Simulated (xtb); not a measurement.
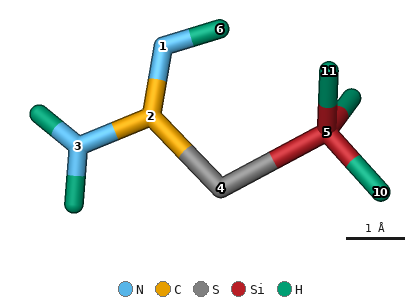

Fig. 1: The structure as given in the input (stick view, seen at a tilt; atoms are numbered from 1 in the order of the input). Bond lengths as drawn: C–N 1.26 to 1.36 Å, C–S 1.79 Å, H–N 1.00 to 1.02 Å, H–Si 1.45 Å and S–Si 2.08 Å.

## Calculation of the molecule and its ions of CH6N2SSi

- system: CH6N2SSi
- method: GFN1-xTB (xtb 6.7.1)

The geometry was optimised with GFN1-xTB.

Input file (mol.coord):
```
$coord
      0.553444090119      1.624276295900      2.507269724892  n
      0.214691785019     -0.645417060605      1.902670748579  c
      0.349580435795     -2.533007794710      3.651876838578  n
     -0.378531040024     -1.904598269227     -1.184177978735  s
     -0.234968546336      1.153167573030     -3.643127406621  si
      0.476513339586      2.885441716952      1.053824670659  h
     -0.490459518385     -4.175028618919      3.200421267405  h
      0.161344816521     -1.953277614197      5.454656664210  h
     -2.145708425468      3.065173568665     -3.154179669135  h
     -0.701352953894      0.053271379453     -6.107802704664  h
      2.195483811590      2.429961029134     -3.681394360645  h
$end
```

File xtb.inp:
```
$chrg 0
$spin 0
$end
```

Launch command:
```bash
xtb --acc 1000 --input xtb.inp --gfn 1 --vipea -- mol.coord | tee mol.out
```

Log:
```
* xtb version 6.7.1
   ID    Z sym.   atoms
    1    7 n      1, 3
    2    6 c      2
    3   16 s      4
    4   14 si     5
    5    1 h      6-11

           -------------------------------------------------
          |                Calculation Setup                |
           -------------------------------------------------

          program call               : xtb --acc 1000 --input xtb.inp --gfn 1 --vipea -- mol.coord
          coordinate file            : mol.coord
          omp threads                :                     1

           -------------------------------------------------
          |                 G F N 1 - x T B                 |
           -------------------------------------------------

      * Hamiltonian:
        H0-scaling (s, p, d)           1.850000    2.250000    2.000000
        zeta-weighting                 0.000000
      * Dispersion:
        s8                             2.400000
        a1                             0.630000
        a2                             5.000000
        s9                             0.000000
      * Repulsion:
        kExp                           1.500000
        rExp                           1.000000
      * Coulomb:
        alpha                          2.000000
        third order                    atomic
        anisotropic                    false
      * Halogen bond correction:
        rad-scale                      1.300000
        damping                        0.440000

          ...................................................
          :                      SETUP                      :
          :.................................................:
          :  # basis functions                  44          :
          :  # atomic orbitals                  42          :
          :  # shells                           24          :
          :  # electrons                        30          :
          :  # halogen bonds                     0          :
          :  max. iterations                   250          :
          :  Hamiltonian                  GFN1-xTB          :
          :  restarted?                      false          :
          :  GBSA solvation                  false          :
          :  PC potential                    false          :
          :  electronic temp.          300.0000000     K    :
          :  accuracy                 1000.0000000          :
          :  -> integral cutoff          0.2000000E+02      :
          :  -> integral neglect         0.1000000E-04      :
          :  -> SCF convergence          0.1000000E-02 Eh   :
          :  -> wf. convergence          0.2000000E-01 e    :
          :  Broyden damping             0.4000000          :
          :  net charge                          0          :
          :  unpaired electrons                  0          :
          ...................................................

 iter      E             dE          RMSdq      gap      omega  full diag
   1    -17.4673565 -0.174674E+02  0.651E+00    4.59       0.0  T
   2    -17.5121736 -0.448171E-01  0.392E+00    4.64       1.0  T
   3    -17.5056138  0.655983E-02  0.168E+00    5.12       1.0  T
   4    -17.5213569 -0.157431E-01  0.283E-01    4.87       1.0  T
   5    -17.5216781 -0.321210E-03  0.379E-02    4.83       1.0  T
   6    -17.5216908 -0.127206E-04  0.995E-03    4.84       3.0  T

   *** convergence criteria satisfied after 6 iterations ***

         #    Occupation            Energy/Eh            Energy/eV
      -------------------------------------------------------------
         1        2.0000           -0.8739828             -23.7823
       ...           ...                  ...                  ...
         9        2.0000           -0.5229850             -14.2311
        10        2.0000           -0.4689735             -12.7614
        11        2.0000           -0.4651474             -12.6573
        12        2.0000           -0.4578643             -12.4591
        13        2.0000           -0.4371071             -11.8943
        14        2.0000           -0.4222263             -11.4894
        15        2.0000           -0.4169406             -11.3455 (HOMO)
        16                         -0.2391233              -6.5069 (LUMO)
        17                         -0.2126825              -5.7874
        18                         -0.1965517              -5.3484
        19                         -0.1631838              -4.4405
        20                         -0.1568298              -4.2676
       ...                                ...                  ...
        42                          1.5500938              42.1802
      -------------------------------------------------------------
                  HL-Gap            0.1778173 Eh            4.8387 eV
             Fermi-level           -0.3280320 Eh           -8.9262 eV

 SCC (total)                   0 d,  0 h,  0 min,  0.022 sec
 SCC setup                      ...        0 min,  0.000 sec (  0.787%)
 Dispersion                     ...        0 min,  0.000 sec (  0.344%)
 classical contributions        ...        0 min,  0.000 sec (  0.137%)
 integral evaluation            ...        0 min,  0.006 sec ( 25.352%)
 iterations                     ...        0 min,  0.004 sec ( 20.675%)
 molecular gradient             ...        0 min,  0.011 sec ( 51.066%)
 printout                       ...        0 min,  0.000 sec (  1.527%)

         :::::::::::::::::::::::::::::::::::::::::::::::::::::
         ::                     SUMMARY                     ::
         :::::::::::::::::::::::::::::::::::::::::::::::::::::
         :: total energy             -17.352392377126 Eh    ::
         :: gradient norm              0.000219008618 Eh/a0 ::
         :: HOMO-LUMO gap              4.838655703941 eV    ::
         ::.................................................::
         :: SCC energy               -17.521690795414 Eh    ::
         :: -> electrostatic           0.040714012041 Eh    ::
         :: repulsion energy           0.173743645817 Eh    ::
         :: dispersion energy         -0.004445227529 Eh    ::
         :: halogen bond corr.         0.000000000000 Eh    ::
         :: add. restraining           0.000000000000 Eh    ::
         :: total charge              -0.000000000000 e     ::
         :::::::::::::::::::::::::::::::::::::::::::::::::::::

           -------------------------------------------------
          |        vertical delta SCC IP calculation        |
           -------------------------------------------------

 iter      E             dE          RMSdq      gap      omega  full diag
   1    -16.9509963 -0.169510E+02  0.177E+00    4.84       0.0  T
   2    -16.9138140  0.371823E-01  0.183E+00    4.15       1.0  T
   3    -16.9582060 -0.443920E-01  0.127E+00    4.81       1.0  T
   4    -16.9701126 -0.119066E-01  0.106E+00    4.73       1.0  T
   5    -16.9369411  0.331715E-01  0.154E+00    4.68       1.0  T
   6    -16.9273295  0.961163E-02  0.169E+00    4.64       1.0  T
   7    -16.9849541 -0.576246E-01  0.631E-01    4.80       1.0  T
   8    -16.9674019  0.175522E-01  0.927E-01    4.80       1.0  T
   9    -16.9758035 -0.840159E-02  0.714E-01    4.81       1.0  T
  10    -16.9849910 -0.918747E-02  0.512E-01    4.79       1.0  T
  11    -16.9891340 -0.414301E-02  0.174E-01    4.80       1.0  T
  12    -16.9895728 -0.438770E-03  0.763E-02    4.80       1.0  T
  13    -16.9894538  0.118907E-03  0.946E-02    4.80       1.0  T
     SCC iter.                  ...        0 min,  0.008 sec
     gradient                   ...        0 min,  0.011 sec
------------------------------------------------------------------------
empirical IP shift (eV):    4.8455
delta SCC IP (eV):    9.6374
------------------------------------------------------------------------
           -------------------------------------------------
          |        vertical delta SCC EA calculation        |
           -------------------------------------------------

 iter      E             dE          RMSdq      gap      omega  full diag
   1    -17.5459127 -0.175459E+02  0.265E+00    0.95       0.0  T
   2    -17.5468880 -0.975257E-03  0.280E+00    0.15       1.0  T
   3    -17.6085304 -0.616424E-01  0.147E+00    0.60       1.0  T
   4    -17.5979807  0.105496E-01  0.184E+00    0.14       1.0  T
   5    -17.6239439 -0.259631E-01  0.875E-01    0.36       1.0  T
   6    -17.6297673 -0.582345E-02  0.797E-01    0.09       1.0  T
   7    -17.6384130 -0.864566E-02  0.203E-01    0.10       1.0  T
   8    -17.6385221 -0.109070E-03  0.116E-01    0.10       1.0  T
   9    -17.6385191  0.300752E-05  0.105E-01    0.12       1.0  T
     SCC iter.                  ...        0 min,  0.007 sec
     gradient                   ...        0 min,  0.012 sec
------------------------------------------------------------------------
empirical EA shift (eV):    4.8455
delta SCC EA (eV):   -1.6664
------------------------------------------------------------------------
           -------------------------------------------------
          |                Property Printout                |
           -------------------------------------------------

    * Orbital Energies and Occupations

         #    Occupation            Energy/Eh            Energy/eV
      -------------------------------------------------------------
         1        2.0000           -0.6583627             -17.9150
       ...           ...                  ...                  ...
         4        2.0000           -0.4260262             -11.5928
         5        2.0000           -0.3986562             -10.8480
         6        2.0000           -0.3965219             -10.7899
         7        2.0000           -0.3240091              -8.8167
         8        2.0000           -0.3168122              -8.6209
         9        2.0000           -0.3028616              -8.2413
        10        2.0000           -0.2913851              -7.9290
        11        2.0000           -0.2908688              -7.9149
        12        2.0000           -0.2626538              -7.1472
        13        2.0000           -0.2306888              -6.2774
        14        2.0000           -0.1964756              -5.3464
        15        2.0000           -0.1948117              -5.3011
        16        0.9048           -0.0104846              -0.2853 (HOMO)
        17        0.0938           -0.0061899              -0.1684 (LUMO)
        18        0.0014           -0.0021066              -0.0573
        19                          0.0388002               1.0558
        20                          0.0402041               1.0940
        21                          0.0577569               1.5716
        22                          0.1090863               2.9684
        23                          0.1101143               2.9964
        24                          0.1181125               3.2140
        25                          0.1286461               3.5006
        26                          0.1371352               3.7316
        27                          0.1597427               4.3468
       ...                                ...                  ...
        42                          1.7357162              47.2312
      -------------------------------------------------------------
                  HL-Gap            0.0042947 Eh            0.1169 eV
             Fermi-level           -0.0554966 Eh           -1.5101 eV

  Mulliken/CM5 charges         n(s)   n(p)   n(d)
     1n    -0.66440 -0.94810   1.509  4.155  0.000
     2c     0.25733  0.41763   0.960  2.783  0.000
     3n    -0.49083 -0.93922   1.411  4.080  0.000
     4s    -0.20455 -0.18576   1.878  4.272  0.054
     5si   -0.10152 -0.39449   1.176  2.204  0.721
     6h     0.16277  0.35491   0.837  0.000  0.000
     7h     0.15010  0.34453   0.850  0.000  0.000
     8h     0.17493  0.37019   0.825  0.000  0.000
     9h    -0.09250 -0.00481   1.093  0.000  0.000
    10h    -0.10097 -0.01235   1.101  0.000  0.000
    11h    -0.09036 -0.00253   1.090  0.000  0.000

Wiberg/Mayer (AO) data.
largest (>0.10) Wiberg bond orders for each atom

 ---------------------------------------------------------------------------
     #   Z sym  total        # sym  WBO       # sym  WBO       # sym  WBO
 ---------------------------------------------------------------------------
     1   7 n    2.764 --     2 c    1.518     6 h    0.941     4 s    0.107
     2   6 c    3.666 --     1 n    1.518     3 n    1.031     4 s    0.894
                             5 si   0.170
     3   7 n    3.035 --     2 c    1.031     7 h    0.952     8 h    0.943
     4  16 s    2.557 --     5 si   1.470     2 c    0.894     1 n    0.107
     5  14 si   4.651 --     4 s    1.470    11 h    0.952    10 h    0.952
                             9 h    0.947     2 c    0.170
     6   1 h    0.997 --     1 n    0.941
     7   1 h    1.026 --     3 n    0.952
     8   1 h    0.997 --     3 n    0.943
     9   1 h    0.989 --     5 si   0.947
    10   1 h    0.986 --     5 si   0.952
    11   1 h    0.990 --     5 si   0.952
 ---------------------------------------------------------------------------

Topologies differ in total number of bonds
Writing topology from bond orders to xtbtopo.mol

 dipole moment from electron density (au)
     X       Y       Z
  -0.5749  -0.7694   0.2361  total (Debye):    2.514

           -------------------------------------------------
          | TOTAL ENERGY              -17.469220638303 Eh   |
          | GRADIENT NORM               0.131215902238 Eh/α |
          | HOMO-LUMO GAP               0.116864778180 eV   |
           -------------------------------------------------

------------------------------------------------------------------------
------------------------------------------------------------------------
 total:
 *  cpu-time:     0 d,  0 h,  0 min,  0.080 sec
 * ratio c/w:     0.949 speedup
 SCF:
 *  cpu-time:     0 d,  0 h,  0 min,  0.067 sec
 * ratio c/w:     0.942 speedup
```

Standard error:
```
normal termination of xtb
```

Summary:

```csv
quantity,value
outcome,converged
electrons treated,30
total energy,−17.352392 hartree
dispersion energy,−0.004445 hartree
basis functions,44
hardware,"1 thread of Intel Xeon @ 2.50GHz (Skylake/Cascade Lake), 189 GiB of memory available, shared host"
peak memory,0.07 GiB
```

Notes:

Settings chosen away from the usual ones: method = gfn1-xtb; task = vipea; x = {"accuracy": 1000}; geo = {"prev": "A"}. These settings are looser than, or depart from, a standard set-up, so the numbers are not reference values for this system.
